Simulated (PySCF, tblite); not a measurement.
# C₇H₁₁BrO: geometry, infrared bands and NMR shifts

Wanted: the infrared bands and NMR shifts of C₇H₁₁BrO (`C[C@H]1C[C@](C)(C(=O)Br)C1`), by calculation.

Computed with tblite 0.8.0 and PySCF 2.14.0, with density-fitted response routines of our own, on a single molecule in the gas phase. Atoms are numbered from 0 throughout.

## 1. Starting geometry

20 atoms, charge 0, multiplicity 1; geometry from: force field or distance geometry start.

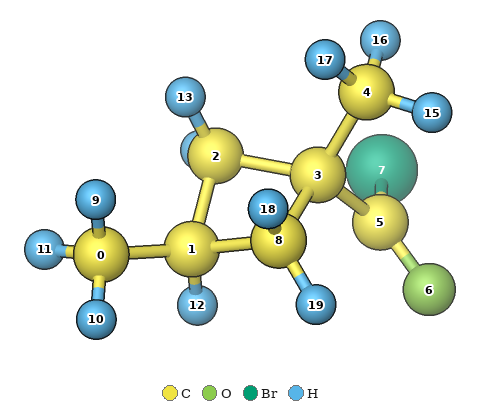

The starting geometry (carbon yellow, oxygen green, bromine teal, hydrogen blue), atoms numbered.

## 2. Relaxing the molecule with GFN2-xTB

What the job is given:

```
{"job": {"kind": "relax", "xc": "GFN2-xTB", "basis": "xTB"}, "charge": 0, "multiplicity": 1}
C      2.578400     0.241300     0.158800
C      1.114000     0.633800    -0.052900
C      0.302100    -0.269600    -0.992700
C     -0.928700    -0.066200    -0.044000
C     -1.700300    -1.366800     0.247000
C     -1.919600     1.118800    -0.349000
O     -2.319400     1.985100     0.420200
Br    -2.604200     1.253300    -2.133800
C      0.138400     0.223800     1.079300
H      2.670900    -0.815500     0.423600
H      3.012800     0.834000     0.963900
H      3.143800     0.424700    -0.750100
H      1.028400     1.695500    -0.292700
H      0.656300    -1.301300    -1.068400
H      0.191600     0.131800    -2.010800
H     -2.398400    -1.229700     1.086500
H     -2.276000    -1.667200    -0.635700
H     -1.029300    -2.197700     0.495900
H      0.445000    -0.646800     1.664900
H     -0.111100     1.029300     1.787000
```

On the command line:

```console
$ OMP_NUM_THREADS=1 python probes_run.py task.json out
```

The driver reads the jobs from task.json and runs them one after another.

The program printed:

```text
step      E/eV     max force
  0    -781.74443    3.203
  1    -781.88020    3.989
  2    -782.00136    0.883
  3    -782.08017    1.203
  4    -782.13789    0.769
  5    -782.15830    0.488
  6    -782.18585    0.493
  7    -782.19700    0.369
  8    -782.20376    0.216
  9    -782.20924    0.275
 10    -782.21483    0.274
 11    -782.21892    0.170
 12    -782.22228    0.132
 13    -782.22507    0.182
 14    -782.22771    0.228
 15    -782.23011    0.178
 16    -782.23211    0.096
 17    -782.23385    0.118
 18    -782.23552    0.145
 19    -782.23696    0.104
 20    -782.23795    0.061
 21    -782.23858    0.059
 22    -782.23913    0.073
 23    -782.23976    0.071
 24    -782.24052    0.074
 25    -782.24142    0.073
 26    -782.24247    0.100
 27    -782.24370    0.110
 28    -782.24511    0.090
 29    -782.24665    0.092
 30    -782.24820    0.108
 31    -782.24964    0.100
 32    -782.25092    0.084
 33    -782.25211    0.086
 34    -782.25325    0.076
 35    -782.25434    0.089
 36    -782.25530    0.085
 37    -782.25617    0.068
 38    -782.25702    0.079
 39    -782.25798    0.071
 40    -782.25917    0.097
 41    -782.26071    0.121
 42    -782.26259    0.112
 43    -782.26457    0.114
 44    -782.26629    0.113
 45    -782.26761    0.087
 46    -782.26865    0.066
 47    -782.26963    0.071
 48    -782.27041    0.052
 49    -782.27083    0.035
 50    -782.27104    0.032
 51    -782.27121    0.032
 52    -782.27136    0.029
 53    -782.27143    0.058
 54    -782.27151    0.036
 55    -782.27157    0.026
 56    -782.27170    0.021
 57    -782.27180    0.023
 58    -782.27189    0.023
 59    -782.27196    0.025
 60    -782.27206    0.031
 61    -782.27222    0.035
 62    -782.27246    0.044
 63    -782.27272    0.037
 64    -782.27293    0.033
 65    -782.27309    0.032
 66    -782.27324    0.033
 67    -782.27342    0.040
 68    -782.27364    0.042
 69    -782.27390    0.036
 70    -782.27416    0.030
 71    -782.27443    0.036
 72    -782.27475    0.046
 73    -782.27515    0.055
 74    -782.27563    0.050
 75    -782.27609    0.055
 76    -782.27649    0.049
 77    -782.27684    0.039
 78    -782.27716    0.034
 79    -782.27740    0.027
 80    -782.27755    0.024
 81    -782.27765    0.019
 82    -782.27770    0.027
 83    -782.27775    0.024
 84    -782.27781    0.016
 85    -782.27790    0.045
 86    -782.27798    0.022
 87    -782.27809    0.050
 88    -782.27820    0.047
 89    -782.27833    0.042
 90    -782.27852    0.031
 91    -782.27869    0.020
 92    -782.27878    0.017
 93    -782.27882    0.013
 94    -782.27885    0.012
 95    -782.27888    0.012
 96    -782.27892    0.015
 97    -782.27895    0.015
 98    -782.27899    0.015
 99    -782.27903    0.013
100    -782.27910    0.018
101    -782.27917    0.023
102    -782.27925    0.025
103    -782.27932    0.025
104    -782.27939    0.021
105    -782.27946    0.017
106    -782.27954    0.023
107    -782.27960    0.018
108    -782.27965    0.015
109    -782.27967    0.010
110    -782.27969    0.011
111    -782.27970    0.008
```

Relaxation path: (not every step is listed)

| step | energy from step 0 (eV) | largest force (eV/Å) |
| --- | --- | --- |
| 0 | 0.0000 | 3.2032 |
| 1 | -0.1358 | 3.9889 |
| 2 | -0.2569 | 0.8827 |
| 3 | -0.3357 | 1.2029 |
| 4 | -0.3935 | 0.7689 |
| 5 | -0.4139 | 0.4884 |
| 6 | -0.4414 | 0.4927 |
| 7 | -0.4526 | 0.3688 |
| 8 | -0.4593 | 0.2162 |
| 17 | -0.4894 | 0.1177 |
| 26 | -0.4980 | 0.0999 |
| 35 | -0.5099 | 0.0892 |
| 44 | -0.5219 | 0.1126 |
| 53 | -0.5270 | 0.0579 |
| 62 | -0.5280 | 0.0440 |
| 71 | -0.5300 | 0.0363 |
| 80 | -0.5331 | 0.0239 |
| 89 | -0.5339 | 0.0422 |
| 98 | -0.5346 | 0.0152 |
| 106 | -0.5351 | 0.0230 |
| 107 | -0.5352 | 0.0180 |
| 108 | -0.5352 | 0.0147 |
| 109 | -0.5352 | 0.0100 |
| 110 | -0.5353 | 0.0110 |
| 111 | -0.5353 | 0.0080 |

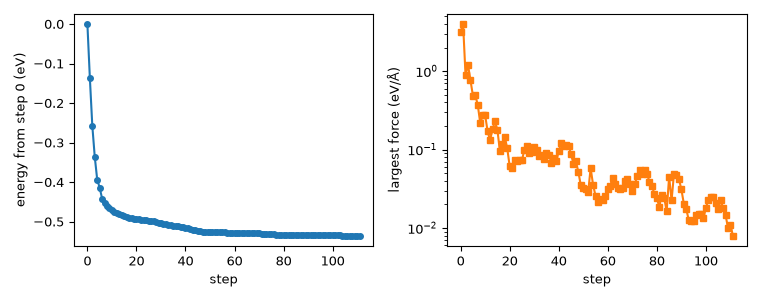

Energy and force, step by step.

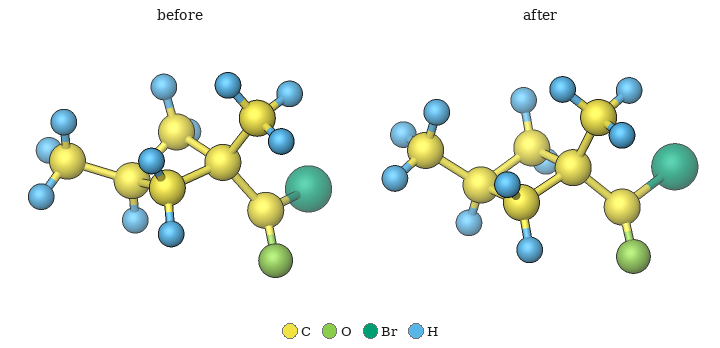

Before and after, at one scale.

Distances of close pairs at the start and the end, largest changes first:

| bond | before (Å) | after (Å) | change (Å) |
| --- | --- | --- | --- |
| C3–C5 | 1.575 | 1.489 | -0.086 |
| C5–Br7 | 1.916 | 1.987 | +0.070 |
| C5–O6 | 1.226 | 1.179 | -0.047 |
| C3–C8 | 1.576 | 1.544 | -0.032 |
| C2–C3 | 1.567 | 1.545 | -0.022 |
| C3–C4 | 1.540 | 1.525 | -0.015 |
| C0–C1 | 1.531 | 1.518 | -0.013 |
| C8–H19 | 1.101 | 1.088 | -0.013 |

The next job starts from the end point, and lists it.

## 3. Harmonic vibrations with GFN2-xTB

What the job is given:

```
{"job": {"kind": "ir", "xc": "GFN2-xTB", "basis": "xTB"}, "charge": 0, "multiplicity": 1}
C      2.454955    -0.108445     0.229286
C      1.187355     0.689462    -0.015419
C      0.234237     0.105392    -1.076070
C     -0.887773     0.013417    -0.017241
C     -1.439025    -1.387352     0.227520
C     -2.014208     0.952061    -0.274359
O     -2.425979     1.847946     0.372097
Br    -2.905686     0.577454    -2.009786
C      0.089061     0.542458     1.055271
H      2.220972    -1.153323     0.420787
H      2.992276     0.287675     1.088066
H      3.107747    -0.055267    -0.639212
H      1.443592     1.732002    -0.211396
H      0.536056    -0.866656    -1.459777
H      0.019348     0.760448    -1.917782
H     -2.119297    -1.386768     1.077787
H     -1.971204    -1.751623    -0.648888
H     -0.617336    -2.066626     0.440336
H      0.316570    -0.190725     1.825922
H     -0.226808     1.469149     1.529822
```

The program printed:

```text
mode    cm-1     km/mol
  1      25.8      0.70
  2      43.6      0.07
  3     126.9      0.66
  4     181.4      0.55
  5     204.5      1.06
  6     213.4      0.69
  7     228.7      0.38
  8     300.9      2.06
  9     337.0      0.02
 10     348.0      0.98
 11     409.5      2.96
 12     420.2      7.81
 13     562.1      5.19
 14     622.8     22.87
 15     676.8     57.89
 16     827.3     72.30
 17     859.0      1.90
 18     897.3     40.78
 19     916.8     28.51
 20     957.9     34.43
 21     964.5      0.50
 22     967.2     18.20
 23     999.8      2.12
 24    1058.8      6.24
 25    1109.9      0.94
 26    1135.6      2.87
 27    1173.8      0.37
 28    1194.6      9.08
 29    1201.1      3.62
 30    1241.1      1.03
 31    1250.7      3.30
 32    1254.0      2.15
 33    1266.0      1.82
 34    1332.3      9.17
 35    1403.1      8.37
 36    1411.7      4.80
 37    1461.6      5.93
 38    1472.3      1.69
 39    1484.4      6.72
 40    1490.1      3.29
 41    1498.0      3.63
 42    1499.8      2.59
 43    1854.5    456.22
 44    2970.0     21.91
 45    3013.0     13.92
 46    3016.9     23.39
 47    3020.8      5.71
 48    3022.7     15.05
 49    3026.8     17.14
 50    3033.9     39.08
 51    3034.8     16.42
 52    3035.7     57.73
 53    3039.9     24.92
 54    3043.1     22.75
```

Which atoms move in the most intense modes:

| cm⁻¹ | km/mol | atoms |
| --- | --- | --- |
| 677 | 57.9 | C5 36 %, C2 11 %, C3 11 % |
| 827 | 72.3 | C5 25 %, C8 15 %, C2 14 % |
| 897 | 40.8 | C8 14 %, H19 12 %, C2 12 % |
| 917 | 28.5 | C8 24 %, C2 21 %, C0 11 % |
| 958 | 34.4 | H9 14 %, H10 10 % |
| 1854 | 456.2 | C5 60 %, O6 39 % |
| 3034 | 39.1 | H9 53 %, H11 20 %, H16 11 % |
| 3036 | 57.7 | H16 53 %, H11 23 % |

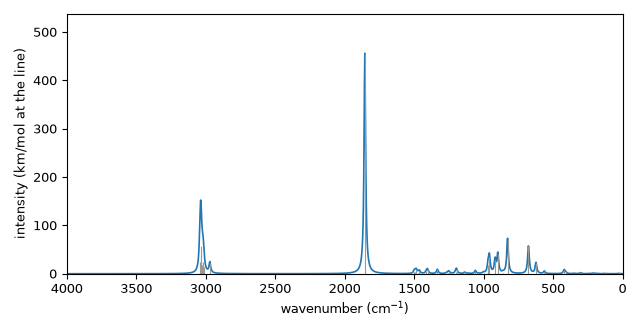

The infrared spectrum from these modes, unscaled. Lines are broadened to a width of 14 cm⁻¹ (Lorentzian).

## 4. Nuclear shieldings: PBE0/pcSseg-1

Same as in step 3 but for these lines:

```diff
@@ -1,2 +1,2 @@
-{"job": {"kind": "ir", "xc": "GFN2-xTB", "basis": "xTB"}, "charge": 0, "multiplicity": 1}
+{"job": {"kind": "nmr", "xc": "PBE0", "basis": "pcSseg-1"}, "charge": 0, "multiplicity": 1}
 C      2.454955    -0.108445     0.229286
```

Method: GIAO PBE0/pcSseg-1 NMR shielding, non-relativistic, gas phase.

The program printed:

```text
coarse grid: 75968 points
cycle   1  E = -2921.5623513242  dE =  4.919e-02  |g| = 1.067e+00  |ddm| = 4.118e+00
cycle   2  E = -2921.0304963639  dE =  5.319e-01  |g| = 1.910e+00  |ddm| = 1.895e+00
cycle   3  E = -2921.6853713607  dE = -6.549e-01  |g| = 3.869e-01  |ddm| = 1.649e+00
cycle   4  E = -2921.7121803655  dE = -2.681e-02  |g| = 1.224e-01  |ddm| = 4.267e-01
cycle   5  E = -2921.7154857345  dE = -3.305e-03  |g| = 3.418e-02  |ddm| = 1.480e-01
cycle   6  E = -2921.7157221454  dE = -2.364e-04  |g| = 9.407e-03  |ddm| = 4.284e-02
cycle   7  E = -2921.7157427256  dE = -2.058e-05  |g| = 2.642e-03  |ddm| = 1.373e-02
cycle   8  E = -2921.7157444833  dE = -1.758e-06  |g| = 8.140e-04  |ddm| = 3.937e-03
final grid: 161832 points
cycle   9  E = -2921.7156502797  dE = -6.452e-09  |g| = 1.212e-03  |ddm| = 3.642e-03
cycle  10  E = -2921.7156497410  dE =  5.386e-07  |g| = 2.008e-03  |ddm| = 3.081e-03
cycle  11  E = -2921.7156505930  dE = -8.520e-07  |g| = 2.946e-04  |ddm| = 1.993e-03
cycle  12  E = -2921.7156506099  dE = -1.689e-08  |g| = 3.881e-05  |ddm| = 2.507e-04
cycle  13  E = -2921.7156506102  dE = -3.147e-10  |g| = 1.115e-05  |ddm| = 5.259e-05
converged SCF energy = -2921.7156506102

GIAO shielding tensors (ppm)
atom      isotropic    diamagn.    paramagn.     s11        s22        s33       span
  0 C      161.288     245.632     -84.343    147.472    151.516    184.877     37.405
  1 C      164.604     251.017     -86.413    155.240    169.146    169.426     14.186
  2 C      143.584     247.676    -104.092    122.587    135.951    172.213     49.626
  3 C      136.237     254.512    -118.275    120.784    123.822    164.105     43.320
  4 C      156.514     243.243     -86.729    138.230    149.081    182.231     44.000
  5 C      -11.557     248.782    -260.339   -113.343     14.599     64.075    177.418
  6 O     -271.516     397.215    -668.731   -650.967   -360.906    197.326    848.293
  7 Br    1745.381    3123.666   -1378.285   1002.255   1441.616   2792.273   1790.018
  8 C      149.042     248.887     -99.846    130.932    143.758    172.435     41.502
  9 H       30.860      30.245       0.615     26.799     30.672     35.108      8.309
 10 H       30.429      28.509       1.920     25.949     27.540     37.797     11.848
 11 H       30.442      28.483       1.958     26.068     27.635     37.622     11.554
 12 H       29.619      32.112      -2.493     24.931     29.150     34.775      9.844
 13 H       30.133      32.008      -1.874     26.732     30.310     33.358      6.626
 14 H       28.682      31.040      -2.358     24.273     29.652     32.121      7.848
 15 H       30.356      28.930       1.425     26.729     27.443     36.895     10.167
 16 H       29.584      28.662       0.922     24.313     30.642     33.796      9.484
 17 H       30.329      29.998       0.331     26.030     29.520     35.438      9.408
 18 H       30.317      32.647      -2.329     27.137     29.257     34.559      7.422
 19 H       28.717      32.373      -3.656     25.244     27.568     33.338      8.093
```

Wall time 50 s (1 thread of Arm Neoverse V2, shared host); peak memory 1.1 GiB.

The references, computed at this level on geometries of the same kind, shield at (ppm): 1H TMS 31.72, 13C TMS 186.9, 17O H2O 336.1, 79Br HBr 2622. Their shielding less the atom's gives the shift. The references are single molecules in the gas phase, so shifts against H2O, NH3, PH3, H3PO4 or CFCl3 are not on the usual liquid scales and can be off by tens of ppm. Atoms listed in one row are averaged.

| atoms | environment | σ (ppm) | δ (ppm) | δ scaled to CDCl3 |
| --- | --- | --- | --- | --- |
| C5 | carbonyl carbon | -11.6 | 198.5 | 177.0 |
| C3 | quaternary sp3 carbon α to a carbonyl | 136.2 | 50.7 | 47.6 |
| C2, C8 | sp3 CH2 in a ring | 146.3 | 40.6 | 37.7 |
| C4 | methyl carbon | 156.5 | 30.4 | 27.8 |
| C0 | methyl carbon | 161.3 | 25.6 | 23.1 |
| C1 | sp3 CH in a ring | 164.6 | 22.3 | 19.9 |
| H14, H19 | hydrogen on an sp3 CH2 in a ring | 28.70 | 3.02 | 2.95 |
| H12 | hydrogen on an sp3 CH in a ring | 29.62 | 2.10 | 2.08 |
| H15, H16, H17 | hydrogen on a methyl carbon | 30.09 | 1.63 | 1.64 |
| H13, H18 | hydrogen on an sp3 CH2 in a ring | 30.23 | 1.49 | 1.51 |
| H9, H10, H11 | hydrogen on a methyl carbon | 30.58 | 1.14 | 1.18 |
| O6 | carbonyl oxygen | -271.5 | 607.6 | – |
| Br7 | bromine bonded to C | 1745 | 877 | – |

The scaled column applies a straight-line fit of computed shieldings to shifts measured in CDCl3, with any fitted terms for Cl, Br or S neighbours (root-mean-square error 0.16 ppm for H, 1.9 ppm for C).

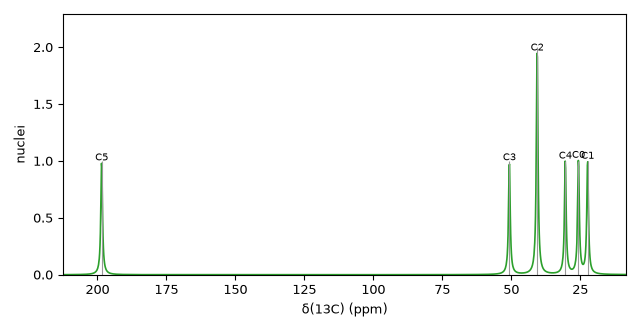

13C lines at the computed shifts, without couplings. Lines are broadened to a width of 0.70 ppm (Lorentzian).

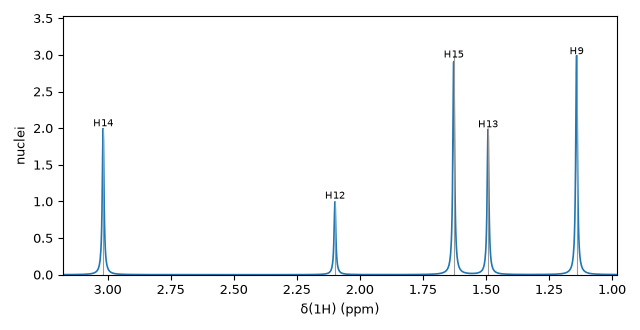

1H lines at the computed shifts, without couplings. Lines are broadened to a width of 0.01 ppm (Lorentzian).

Charges from the same density, by scheme (e):

| atoms | Mulliken | IAO | Hirshfeld | ESP fit |
| --- | --- | --- | --- | --- |
| C0 | -0.19 | -0.42 | -0.12 | -0.66 |
| C1 | -0.38 | -0.10 | -0.02 | 0.61 |
| C2, C8 | 0.03 | -0.27 | -0.07 | -0.54 |
| C3 | -0.68 | -0.01 | 0.01 | 0.57 |
| C4 | -0.09 | -0.41 | -0.12 | -0.57 |
| C5 | 0.42 | 0.34 | 0.19 | 0.26 |
| O6 | -0.27 | -0.32 | -0.18 | -0.32 |
| Br7 | -0.19 | -0.13 | -0.07 | -0.16 |

Mulliken charges:

C0 -0.19; C1 -0.38; C2 0.03; C3 -0.68; C4 -0.09; C5 0.42; O6 -0.27; Br7 -0.19; C8 0.04; H9 0.10; H10 0.12; H11 0.12; H12 0.12; H13 0.11; H14 0.13; H15 0.12; H16 0.13; H17 0.12; H18 0.11; H19 0.13

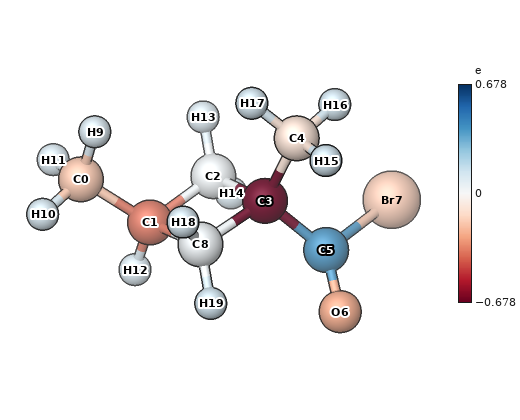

Mulliken charges, as colours on the atoms.

Mayer bond orders: C0–C1 1.03, C1–C2 0.99, C2–C3 0.96, C3–C4 1.02, C3–C5 0.86, C5–O6 2.10, C5–Br7 0.92, C3–C8 0.97, C8–C1 1.00.

Ring of atoms C1, C2, C3, C8: NICS(0) -2.7, NICS(1) -0.8, NICS(1)zz 3.6 ppm (means of both faces).

The fields below are evaluated on a grid from the run's orbitals.

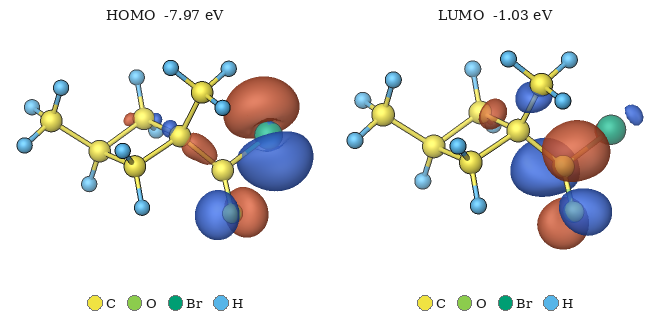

Frontier orbitals at PBE0/pcSseg-1; each surface holds 70 % of the orbital's density, blue and red mark the sign.

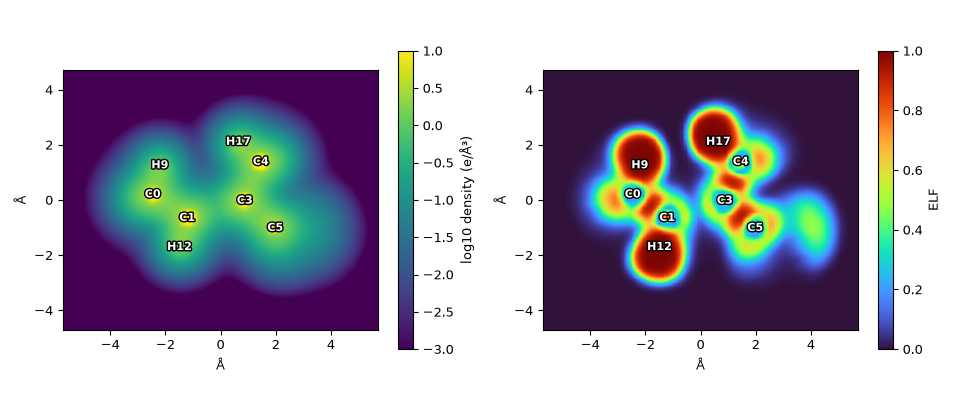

Density (left) and ELF (right) in a plane through or near 8 of the atoms.

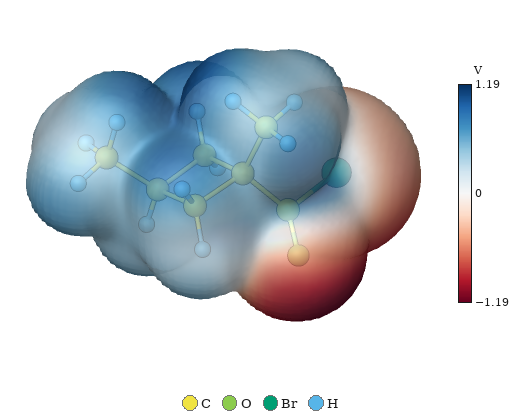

Electrostatic potential on the surface of density 0.002 e/bohr³; red is low, blue high. It runs from -1.19 V near O6 to 0.99 V near H17.

## 5. Outcome

| quantity | value |
| --- | --- |
| strongest single infrared mode (GFN2-xTB) | 1854 cm⁻¹, 456 km/mol |
| zero-point energy (GFN2-xTB) | 103.1 kcal/mol |
| 13C shifts against TMS (PBE0/pcSseg-1, means over atoms taken as alike) | 198.5, 50.7, 40.6, 30.4, 25.6, 22.3 ppm |
| 1H shifts against TMS (PBE0/pcSseg-1, means over atoms taken as alike) | 3.02, 2.10, 1.63, 1.49, 1.14 ppm |
| 17O shifts against H2O (PBE0/pcSseg-1) | 607.6 ppm |
| 79Br shifts against HBr (PBE0/pcSseg-1) | 877 ppm |
| surface potential, least and greatest | -1.19 V and 0.99 V |

Over 111 steps the energy fell by 0.535 eV; of the close pairs, C3–C5 changed most, 1.575 to 1.489 Å. No mode is imaginary among the 54: a minimum at this level. The strongest single mode, at 1854 cm⁻¹, moves mainly C5 and O6. GFN2-xTB is a fitted tight-binding method: band positions and strengths are rough. Its intensities can rank the bands wrongly. C5 stands next to heavy halogen, whose spin-orbit shielding this run leaves out, so the computed shift lies too far downfield, most of all for carbon beside Br or I. At PBE0/pcSseg-1: Shielding is most anisotropic at Br7 (span 1790 ppm, paramagnetic term -1378 ppm). By nearest atom (PBE0/pcSseg-1), the HOMO sits on Br7 61 %; O6 25 % and the LUMO on C5 47 %; O6 30 %. Spin-orbit coupling is left out, which matters for shieldings and couplings at and beside the heavy atoms.
